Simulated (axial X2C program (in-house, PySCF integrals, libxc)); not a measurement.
# Relativistic diatomic calculation for ZrBe

ZrBe, single determinant with Ω = 4. Computed at this level: PBE0, two-component X2C with atomic mean-field Coulomb and Gaunt terms, Zr dyall-cv3z, Be dyall-cv3z (cores contracted) (axial X2C program (in-house, PySCF integrals, libxc)).

**Input file**
```
{"zs": [40, 4], "q": 0, "bas": ["dyall-cv3z", "dyall-cv3z"], "levels": ["PBE0", "HF", "PW91"], "cc": true, "r0": 2.56, "thr": -2.0, "nmax": 90, "npts": 10, "nst": 2, "ntry": 6}
```

The line is the task of a batch: nuclear charges, charge, bases, the levels to run, a first guess of the distance and further settings. This report covers PBE0 with spin-orbit coupling. The log is that of the reference distance 2.506 Å.

The run was one of a batch that the task file lists, launched with:
```bash
python <driver script> task.json out
```

**The program's output**
```
two-component X2C + atomic mean field  PBE0
basis functions 215  fitting functions 984  grid points 5082
iter        total energy     max residual
   1      -3608.323970210     1.50e+01
   2      -3609.565933304     1.20e+01
   3      -3610.267191088     9.10e+00
   4      -3611.052269457     5.14e+00
   5      -3611.107983037     2.00e+00
   6      -3611.230310074     1.71e-01
   7      -3611.238791541     4.20e-01
   8      -3611.246039188     2.74e-01
   9      -3611.249212186     2.53e-01
  10      -3611.250786966     5.67e-02
  11      -3611.251313943     6.03e-02
  12      -3611.251605371     3.38e-02
  13      -3611.251739370     2.38e-02
  14      -3611.251808529     2.34e-02
  15      -3611.251867023     1.00e-02
  16      -3611.251903920     2.06e-02
  17      -3611.251933731     1.59e-02
  18      -3611.251958468     7.07e-03
  19      -3611.251980522     3.30e-03
  20      -3611.251993447     5.37e-03
  21      -3611.252008233     3.79e-03
  22      -3611.252016841     2.11e-03
  23      -3611.252023965     2.12e-03
  24      -3611.252029790     2.11e-03
  25      -3611.252034422     2.51e-03
  26      -3611.252037197     1.27e-03
  27      -3611.252038516     6.46e-04
  28      -3611.252039059     8.04e-04
  29      -3611.252039273     3.72e-04
  30      -3611.252039349     2.42e-04
  31      -3611.252039372     1.45e-04
  32      -3611.252039378     4.52e-05
  33      -3611.252039380     4.84e-05
  34      -3611.252039380     4.67e-05
  35      -3611.252039380     3.96e-05
  36      -3611.252039381     2.24e-05
  37      -3611.252039381     7.65e-06
converged
one-electron -5051.31015101  Coulomb 1525.43147019  exact exchange -28.92624566  xc functional -88.63542120  nuclear repulsion 33.78625449  atomic mean-field constant -1.59794618
```

**The points of the curve**

| R (Å) | E (hartree) | dipole (D; origin at the first atom, positive when the second is positive) | highest filled (eV) | lowest empty (eV) |
| --- | --- | --- | --- | --- |
| 2.356 | −3611.250080 | −1.04 | −4.35 | −2.40 |
| 2.431 | −3611.251622 | −1.18 | −4.35 | −2.33 |
| 2.506 | −3611.252039 | −1.27 | −4.32 | −2.27 |
| 2.594 | −3611.251435 | −1.33 | −4.29 | −2.21 |
| 2.681 | −3611.249976 | −1.36 | −4.25 | −2.16 |

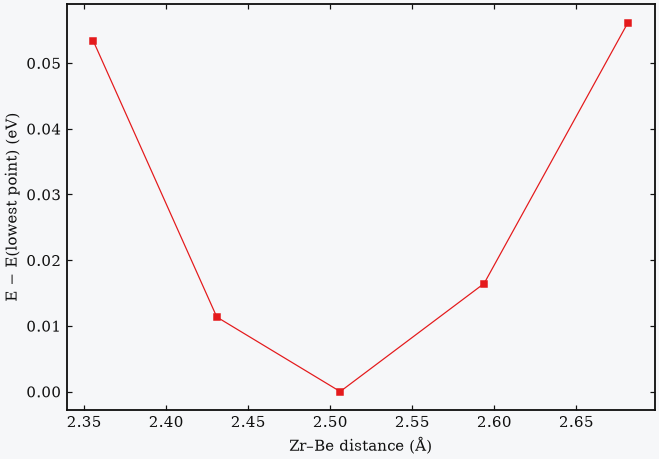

*Energy at 5 bond lengths, for one set of occupations held fixed; the line joins the points.*

A polynomial of degree 3 through 5 points gives rₑ = 2.501 Å, ωₑ = 374.9 cm⁻¹ and Bₑ = 0.3291 cm⁻¹. The minimum lies 1.03 eV below Zr + Be, each computed as one determinant at the same level.

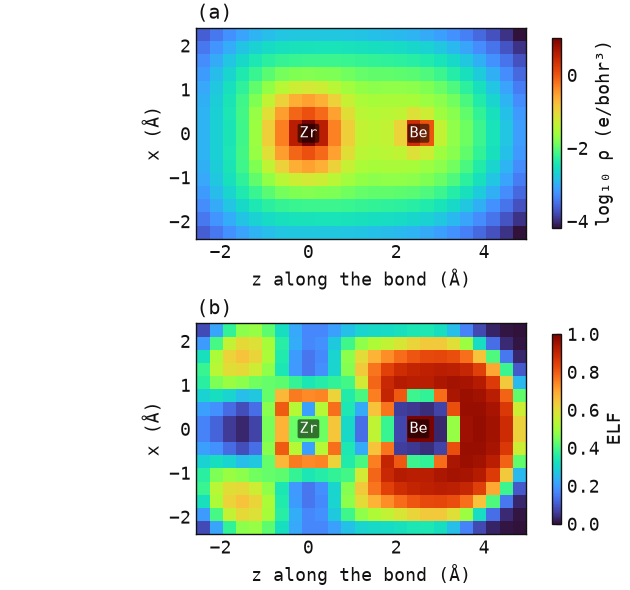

*(a) electron density on a logarithmic scale; (b) electron localisation function, in a plane that holds the axis, at 2.51 Å, on points 0.3 Å apart (one half computed, the other mirrored); the structure near the nuclei is finer than these points.*

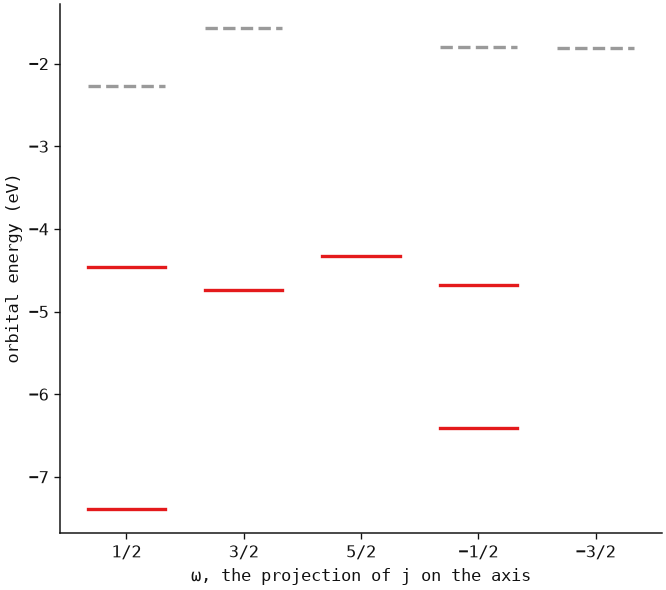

*Orbital energies near the frontier at 2.51 Å, filled (solid) and empty (dashed).*

The highest filled spinor (5/2; 100 % Zr d) lies at −4.32 eV, the lowest empty one (1/2; 55 % Zr d, 30 % Be p) at −2.27 eV.

**Results in brief**

```tsv
quantity	value
outcome	converged
bond length rₑ	2.501 Å
ωₑ	374.9 cm⁻¹
energy at the minimum	−3611.25204 hartree
depth below the fragments	1.03 eV
hardware	1 thread of Arm Neoverse N1, 24 GiB of memory available, shared host
wall time	22 s
peak memory	0.92 GiB
```

**Notes**

Caveats: 5 of the 10 points asked for were kept.
